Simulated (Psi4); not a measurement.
# CHAuO: property calculation

CHAuO (Au(CO)H), computed with M06-L/def2-SVP, RKS, core potentials def2 (Psi4 1.11).

The geometry comes from this level: GFN2-xTB.

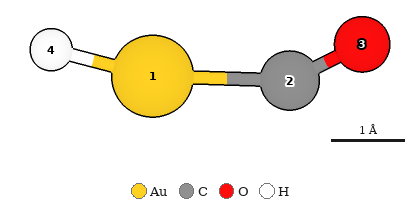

*The input geometry (ball-and-stick view, seen at a tilt; atoms are numbered from 1 in the order of the input). Sticks mark near contacts.*

**Input (input.inp)**
```
memory 1.6 GB

molecule system {
  0 1
  Au    -0.36158020     0.35262289    -1.56193423
  C     -0.28209832     0.22504748     2.00626553
  O      0.57364526    -0.57901208     3.80373523
  H      0.07005215     0.00134171    -4.24804764
  units bohr
  symmetry c1
}

set basis def2-SVP
set puream true
set scf_type pk
set dft_radial_points 75
set dft_spherical_points 302

E, wfn = energy("m06-l", return_wfn=True)
oeprop(wfn, "DIPOLE", "QUADRUPOLE", "MULLIKEN_CHARGES", "LOWDIN_CHARGES")
print_variables()
```

Machine: 1 thread of Intel Xeon @ 2.90GHz (Ice Lake), 192 GiB of memory available, shared host.

Launched with:
```bash
psi4 input.inp input.out -n 1
```

**What the program printed**
```
Psi4 1.11 release

   => Loading Basis Set <=

    Name: DEF2-SVP
    Role: ORBITAL
    Keyword: BASIS

    !!!  WARNING: ECP capability is in beta. Please check occupations closely.  !!!

         ---------------------------------------------------------
                                   SCF
                              RKS Reference
                        1 Threads,   1525 MiB Core
         ---------------------------------------------------------

  ==> Geometry <==

    Molecular point group: c1
    Full point group: C1

    Geometry (in Bohr), charge = 0, multiplicity = 1:

       Center              X                  Y                   Z               Mass
    ------------   -----------------  -----------------  -----------------  -----------------
         AU          -0.072344531842     0.074286002838    -0.557308824565   196.966568790000
         C            0.007137348158    -0.053289407162     3.010890935435    12.000000000000
         O            0.862880928158    -0.857348967162     4.808360635435    15.994914619570
         H            0.359287818158    -0.276995177162    -3.243422234565     1.007825032230

  Running in c1 symmetry.

  Rotational constants: A =     10.41967  B =      0.10550  C =      0.10444 [cm^-1]
  Rotational constants: A = 312373.79819  B =   3162.76942  C =   3131.06752 [MHz]
  Nuclear repulsion =   90.657718375121803

  Charge       = 0
  Multiplicity = 1
  Electrons    = 34
  Nalpha       = 17
  Nbeta        = 17

  ==> Algorithm <==

  SCF Algorithm Type is PK.
  DIIS enabled.
  MOM disabled.
  Fractional occupation disabled.
  Guess Type is SAD.
  Energy threshold   = 1.00e-06
  Density threshold  = 1.00e-06
  Integral threshold = 1.00e-12

  ==> Primary Basis <==

  Basis Set: DEF2-SVP
    Blend: DEF2-SVP
    Number of shells: 27
    Number of basis functions: 65
    Number of Cartesian functions: 72
    Spherical Harmonics?: true
    Max angular momentum: 3

  Core potential: DEF2-SVP
    Number of shells: 4
    Number of ECP primitives: 14
    Number of ECP core electrons: 60
    Max angular momentum: 3

  ==> DFT Potential <==

   => LibXC <=

    Version 7.1.2

   => Composite Functional: M06-L <=

    M06-L Meta-GGA XC Functional

    Deriv               =              1
    GGA                 =           TRUE
    Meta                =           TRUE

    Exchange Hybrid     =          FALSE
    MP2 Hybrid          =          FALSE

   => Exchange Functionals <=

    1.0000   XC_MGGA_X_M06_L

   => Correlation Functionals <=

    1.0000   XC_MGGA_C_M06_L

   => LibXC Density Thresholds  <==

    XC_MGGA_C_M06_L:  1.00E-12
    XC_MGGA_X_M06_L:  1.00E-15

   => Molecular Quadrature <=

    Radial Scheme          =       TREUTLER
    Pruning Scheme         =           NONE
    Nuclear Scheme         =       TREUTLER

    Blocking Scheme        =         OCTREE
    BS radius alpha        =              1
    Pruning alpha          =              1
    Radial Points          =             75
    Spherical Points       =            302
    Total Points           =          87468
    Total Blocks           =            714
    Max Points             =            256
    Max Functions          =             65
    Weights Tolerance      =       1.00E-15

  ==> Integral Setup <==

  Using in-core PK algorithm.
   Calculation information:
      Number of atoms:                   4
      Number of AO shells:              27
      Number of primitives:             48
      Number of atomic orbitals:        72
      Number of basis functions:        65

      Integral cutoff                 1.00e-12
      Number of threads:                 1

  Performing in-core PK
  Using 4603170 doubles for integral storage.
  We computed 66256 shell quartets total.
  Whereas there are 71631 unique shell quartets.

  ==> DiskJK: Disk-Based J/K Matrices <==

    J tasked:                  Yes
    K tasked:                   No
    wK tasked:                  No
    Memory [MiB]:              797
    Schwarz Cutoff:          1E-12

  Cached 100.0% of DFT collocation blocks in 0.339 [GiB].

  Minimum eigenvalue in the overlap matrix is 9.2360120827E-03.
  Reciprocal condition number of the overlap matrix is 2.2186079471E-03.
    Using symmetric orthogonalization.

  ==> Pre-Iterations <==

  SCF Guess: Superposition of Atomic Densities via on-the-fly atomic UHF (no occupation information).

   -------------------------
    Irrep   Nso     Nmo
   -------------------------
     A         65      65
   -------------------------
    Total      65      65
   -------------------------

  ==> Iterations <==

                        Total Energy        Delta E     RMS |[F,P]|

   @RKS iter SAD:  -249.11592645401663   -2.49116e+02   0.00000e+00
   @RKS iter   1:  -249.55365692439366   -4.37730e-01   6.20807e-03 ADIIS/DIIS
   @RKS iter   2:  -249.38809863348817    1.65558e-01   1.14703e-02 ADIIS/DIIS
   @RKS iter   3:  -249.60318361918232   -2.15085e-01   3.42613e-03 ADIIS/DIIS
   @RKS iter   4:  -249.62479729872157   -2.16137e-02   7.77949e-04 ADIIS/DIIS
   @RKS iter   5:  -249.62560792504689   -8.10626e-04   4.79379e-04 ADIIS/DIIS
   @RKS iter   6:  -249.62605030079817   -4.42376e-04   7.54421e-05 DIIS
   @RKS iter   7:  -249.62605878315449   -8.48236e-06   2.18295e-05 DIIS
   @RKS iter   8:  -249.62605968730441   -9.04150e-07   2.71877e-06 DIIS
   @RKS iter   9:  -249.62605970069026   -1.33859e-08   7.82551e-07 DIIS
  Energy and wave function converged.

  ==> Post-Iterations <==

   Electrons on quadrature grid:
      Ntotal   =   34.0000008919 ; deviation = 8.919e-07

    Orbital Energies [Eh]
    ---------------------

    Doubly Occupied:

       1A    -19.096326     2A    -10.206931     3A     -4.126423
       4A     -2.343042     5A     -2.314198     6A     -2.314087
       7A     -1.135049     8A     -0.587883     9A     -0.505933
      10A     -0.471826    11A     -0.468396    12A     -0.349019
      13A     -0.335011    14A     -0.318997    15A     -0.303159
      16A     -0.302968    17A     -0.251914

    Virtual:

      18A     -0.095530    19A     -0.094813    20A      0.007194
      21A      0.030886    22A      0.078859    23A      0.122822
      24A      0.156130    25A      0.298046    26A      0.418765
      27A      0.419179    28A      0.425382    29A      0.445155
      30A      0.472060    31A      0.521070    32A      0.529068
      33A      0.589729    34A      0.646923    35A      0.727531
      36A      0.735536    37A      0.835544    38A      0.943563
      39A      0.995880    40A      1.020601    41A      1.170722
      42A      1.253962    43A      1.314672    44A      1.447756
      45A      1.456578    46A      1.476455    47A      1.527798
      48A      1.528363    49A      1.611507    50A      1.630202
      51A      1.658569    52A      1.751377    53A      1.834086
      54A      1.974746    55A      2.005069    56A      2.065765
      57A      2.391990    58A      2.589712    59A      2.591729
      60A      2.930727    61A      3.168944    62A      3.301788
      63A      3.681440    64A     42.933755    65A    202.047192

    Final Occupation by Irrep:
              A
    DOCC [    17 ]
    NA   [    17 ]
    NB   [    17 ]

  @RKS Final Energy:  -249.62605970069026

   => Energetics <=

    Nuclear Repulsion Energy =             90.6577183751218030
    One-Electron Energy =                -572.1020026344149301
    Two-Electron Energy =                 259.0078831068775571
    DFT Exchange-Correlation Energy =     -27.1896585482746964
    Empirical Dispersion Energy =           0.0000000000000000
    VV10 Nonlocal Energy =                  0.0000000000000000
    Total Energy =                       -249.6260597006902628

Computation Completed

Properties will be evaluated at   0.000000,   0.000000,   0.000000 [a0]

Properties computed using the SCF density matrix

 Multipole Moments:

 ------------------------------------------------------------------------------------
     Multipole            Electronic (a.u.)      Nuclear  (a.u.)        Total (a.u.)
 ------------------------------------------------------------------------------------

 L = 1.  Multiply by 2.5417464519 to convert [e a0] to [Debye]
 Dipole X            :         -6.0755239            5.9306132           -0.1449107
 Dipole Y            :          6.1655879           -6.0440893            0.1214986
 Dipole Z            :        -42.0444047           42.6999408            0.6555360
 Magnitude           :                                                    0.6822672

 ------------------------------------------------------------------------------------

	total time  =          4 seconds =       0.07 minutes

Properties will be evaluated at   0.000000,   0.000000,   0.000000 [a0]
OEProp: No title given, name of density matrix used for the following properties is 'SCF density'

 Multipole Moments:

 ------------------------------------------------------------------------------------
     Multipole            Electronic (a.u.)      Nuclear  (a.u.)        Total (a.u.)
 ------------------------------------------------------------------------------------

 L = 1.  Multiply by 2.5417464519 to convert [e a0] to [Debye]
 Dipole X            :         -6.0755239            5.9306132           -0.1449107
 Dipole Y            :          6.1655879           -6.0440893            0.1214986
 Dipole Z            :        -42.0444047           42.6999408            0.6555360
 Magnitude           :                                                    0.6822672

 L = 2.  Multiply by 1.3450342976 to convert [e a0^2] to [Debye ang]
 Quadrupole XX       :        -31.8374097            6.1853423          -25.6520674
 Quadrupole XY       :          6.3228757           -6.1222332            0.2006426
 Quadrupole XZ       :        -33.2541302           32.9220047           -0.3321255
 Quadrupole YY       :        -31.7027099            6.0789927          -25.6237172
 Quadrupole YZ       :         34.1593034          -33.8304281            0.3288753
 Quadrupole ZZ       :       -283.0475041          255.7764985          -27.2710055
 Traceless XX        :         83.6917982          -83.1616022            0.5301959
 Traceless YY        :         83.8264980          -83.2679518            0.5585462
 Traceless ZZ        :       -167.5182962          166.4295540           -1.0887422

 ------------------------------------------------------------------------------------
  Mulliken Charges: (a.u.)
   Center  Symbol    Alpha    Beta     Spin     Total
       1    AU     9.34280  9.34280  0.00000  0.31440
       2     C     3.00442  3.00442  0.00000 -0.00884
       3     O     4.02862  4.02862  0.00000 -0.05724
       4     H     0.62416  0.62416  0.00000 -0.24832

   Total alpha = 17.00000, Total beta = 17.00000, Total charge =  0.00000

  Lowdin Charges: (a.u.)
   Center  Symbol    Alpha    Beta     Spin     Total
       1    AU     9.44869  9.44869  0.00000  0.10262
       2     C     2.95660  2.95660  0.00000  0.08681
       3     O     3.96456  3.96456  0.00000  0.07089
       4     H     0.63016  0.63016  0.00000 -0.26031

  Total alpha = 17.00000, Total beta = 17.00000, Total charge =  0.00000

  Variable Map:
  ----------------------------------------------------------------------------
  "CURRENT ENERGY"              =>    -249.626059700690
  "CURRENT REFERENCE ENERGY"    =>    -249.626059700690
  "DD SOLVATION ENERGY"         =>       0.000000000000
  "DFT FUNCTIONAL TOTAL ENERGY" =>    -249.626059700690
  "DFT TOTAL ENERGY"            =>    -249.626059700690
  "DFT VV10 ENERGY"             =>       0.000000000000
  "DFT XC ENERGY"               =>     -27.189658548275
  "GRID ELECTRONS ALPHA"        =>      17.000000445969
  "GRID ELECTRONS BETA"         =>      17.000000445969
  "GRID ELECTRONS TOTAL"        =>      34.000000891938
  "NUCLEAR REPULSION ENERGY"    =>      90.657718375122
  "ONE-ELECTRON ENERGY"         =>    -572.102002634415
  "PCM POLARIZATION ENERGY"     =>       0.000000000000
  "PE ENERGY"                   =>       0.000000000000
  "SCF ITERATION ENERGY"        =>    -249.626059700690
  "SCF ITERATIONS"              =>       9.000000000000
  "SCF TOTAL ENERGY"            =>    -249.626059700690
  "TWO-ELECTRON ENERGY"         =>     259.007883106878
  "XC GRID RADIAL POINTS"       =>      75.000000000000
  "XC GRID SPHERICAL POINTS"    =>     302.000000000000
  "XC GRID TOTAL POINTS"        =>   87468.000000000000

  Array Variable Map:
  ----------------------------------------------------------------------------
  "CURRENT DIPOLE"              =>      -0.144910661226 ... 0.655536046015 1 by 3
  "DIPOLE"                      =>      -0.144910661226 ... 0.655536046015 1 by 3
  "QUADRUPOLE"                  =>     -25.652067439594 ... -27.271005532750 1 by 6
  "SCF DIPOLE"                  =>      -0.144910661226 ... 0.655536046015 1 by 3
  "SCF TOTAL ENERGIES"          =>    -249.115926454017 ... -249.626059700690 1 by 10

    Psi4 run time: 0:00:04.58
```

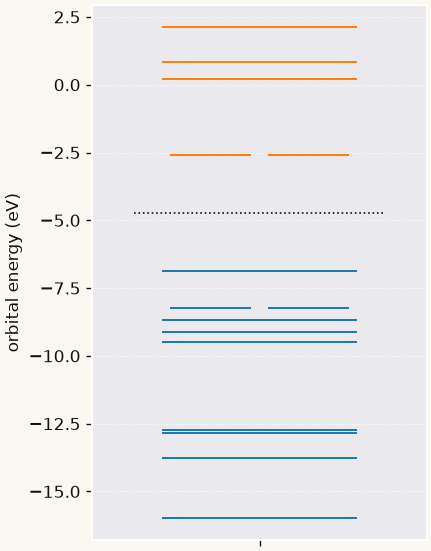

*Orbital energies near the frontier; the dotted line parts filled from empty levels, and levels within 0.02 eV of each other stand side by side.*

Highest filled −6.85 eV, lowest empty −2.60 eV, 4.25 eV apart.

**Results in brief**

- outcome: converged
- total energy: −249.626060 hartree
- basis functions: 65
- HOMO: −6.85 eV
- LUMO: −2.60 eV
- dipole moment: 1.73 D
- wall time: 6 s
- peak memory: 0.59 GiB
